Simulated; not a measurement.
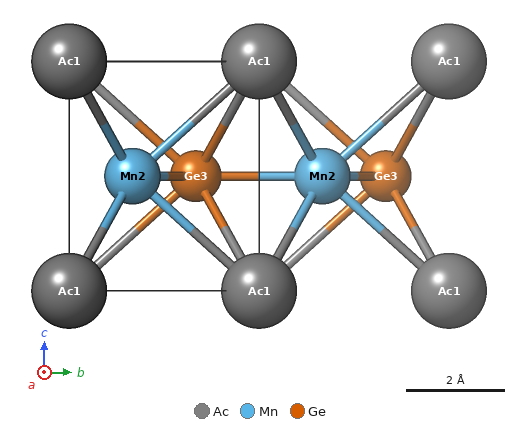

Starting structure of a crystal of AcMnGe (built on the BaPtSb type) (coarse preliminary run). Style: ball-and-stick. Shown: the cell of the calculation, repeated 1 × 2 × 1 with one cell outlined, along the a axis.

Case: volume 27.409 Å^3/atom.

Computed with DFT PBEsol, scalar-relativistic, plane waves, PAW.

The input:
```yaml
crystal:
  lattice:
    - [4.4939865091, 0.0, 0.0]
    - [-2.2469932546, 3.8919064811, 0.0]
    - [0.0, 0.0, 4.7012633643]
  atoms:
    - { symbol: Ac, position: [0.0, 0.0, 0.0] }
    - { symbol: Mn, position: [0.6666666667, 0.3333333333, 0.5], spin: 4.21 }
    - { symbol: Ge, position: [0.3333333333, 0.6666666667, 0.5] }
basis:
  ecutwfc: 600
  ecutrho_ratio: 5
kpoints:
  mp_grid: { grid: [6, 6, 4] }
hamiltonian:
  xc: pbesol
scf:
  occupations: { method: gaussian, width: 0.05 }
output:
  forces: true
  stress: true
  eigenvalues: true
  populations: true
magnetization:
  spin_polarized: true
relax:
  f_tol: 0.04
  max_steps: 40
  cell: { stress_tol: 0.4, fix: [volume] }
```

Launched with:
```bash
dft run input.yaml --threads 4 --pin off --max-ram 4096MiB --backend cpu --events-out ev --progress --plain --runs-dir out
```

Predict the outcome.

Answer. No atom moves by more than 0.005 Å relative to the cell. The drawn cell changes at constant volume: a = b 4.494 → 4.516 Å (+0.5 %), c 4.701 → 4.656 Å (−1.0 %). Near-neighbour distances that change, for instance: Mn2–Ge3 2.595 → 2.607 Å, Ac1–Ge3 3.501 → 3.495 Å, Ac1–Mn2 3.501 → 3.495 Å. The space group stays P-6m2 (No. 187). The energy falls by 1.0 meV per atom in 1 accepted move (2 points after the start). All forces vanish by symmetry, so only the cell relaxes. Pressure: −5.71 GPa at the start and −5.85 GPa at the end. At 1 point the geometry stayed and the basis and grid were re-selected for the new cell (energy shift of less than 0.05 meV per atom at most each time). The run took 33 s on 4 threads of Arm Neoverse N1, on a shared host, peak memory 0.76 GiB.

Step by step:

| step | E − E(0), meV/atom | pressure, GPa | note |
| --- | --- | --- | --- |
| 0 | 0.00 | -5.71 |  |
| 1 | -0.98 | -5.85 |  |
| 2 | -0.98 | -5.85 | same geometry, new basis |

Final geometry:

```xyz
3
Lattice="4.5156 0.0000 0.0000 -2.2578 3.9106 0.0000 0.0000 0.0000 4.6564" Properties=species:S:1:pos:R:3 pbc="T T T"
Ac    2.2578    3.9106    4.6564
Mn    2.2578    1.3035    2.3282
Ge    0.0000    2.6071    2.3282
```

After the run, drawn alike:

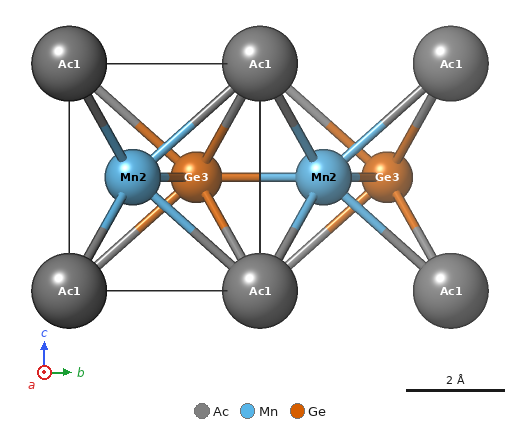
